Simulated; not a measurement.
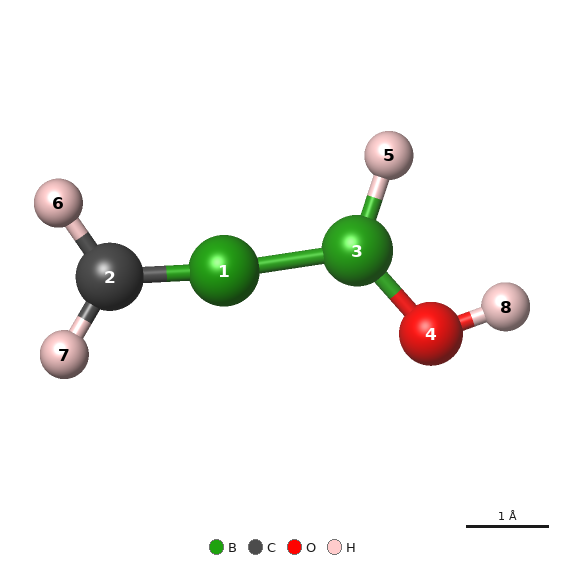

Atoms carry their numbers in the input. The computed structure is the end point of a PBE-D4/def2-SVP optimisation. No frequency run is at hand to confirm it as a minimum.

Estimate the angles C2–B1–B3, B1–C2–H6, B1–C2–H7, H6–C2–H7, B1–B3–O4, B1–B3–H5, O4–B3–H5, B3–O4–H8.

| angle | degrees |
| --- | --- |
| C2–B1–B3 | 174.5 |
| B1–C2–H6 | 122.1 |
| B1–C2–H7 | 123.3 |
| H6–C2–H7 | 114.7 |
| B1–B3–O4 | 123.2 |
| B1–B3–H5 | 116.8 |
| O4–B3–H5 | 120.0 |
| B3–O4–H8 | 111.9 |

Time and hardware: the run behind this (8 atoms in its input) took 26 s (wall time) on 2 threads of Arm Neoverse V2. The host was shared, and the program was a development build.
